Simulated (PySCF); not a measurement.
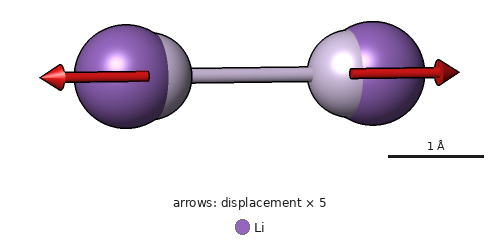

This is a relaxation of Li$_{2}$. The starting structure is drawn faded, the final one solid; red arrows show the displacements, magnified 5 times. The two geometries are superimposed by the best rigid fit.

Style: ball-and-stick. Shown at a tilt.

The start comes from GFN2-xTB.

The calculation used PBE0-D3(BJ)/def2-SVP geometry optimisation, gas phase (PySCF). 

### What did the optimiser do to the structure, and how much energy did it gain?

After 5 geometry steps the energy has fallen by 0.234 eV. The largest moves after the best rigid fit, 0.25 Å, are those of Li atoms. Near-neighbour distances that change, for instance: Li–Li 2.299 → 2.793 Å. The run took 0.92 s on 1 thread of Arm Neoverse V1, with other jobs on the host.
